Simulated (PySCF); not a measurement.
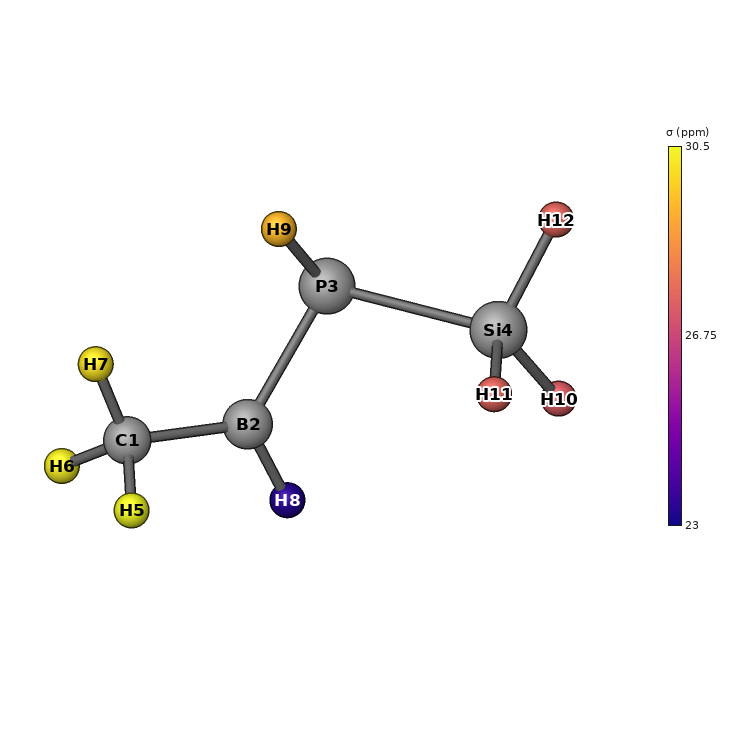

Atoms are coloured by their isotropic NMR shieldings (H only, the others grey). Computed geometry: GFN2-xTB optimisation. No frequency run is at hand to confirm it as a minimum. Method: GIAO PBE0/pcSseg-1 NMR shielding, non-relativistic, gas phase (PySCF 2.14.0).

List the isotropic NMR shieldings of the H atoms.

```tsv
atom	σ (ppm)
H5	30.47
H6	30.31
H7	30.11
H8	23.33
H9	29.35
H10	27.39
H11	27.57
H12	27.57
```

The geometry is semi-empirical. Around B, P, Si such bond lengths and angles can be off by a tenth of an ångström or more and by several degrees, and values that hang on the shape move with them.

Time and hardware: a run of the PBE0/pcSseg-1 NMR shielding calculation behind this (12 atoms in its input) needed 17 s (wall time) on one thread of Arm Neoverse V1, with a peak memory of 0.58 GiB. The host was shared with other jobs.
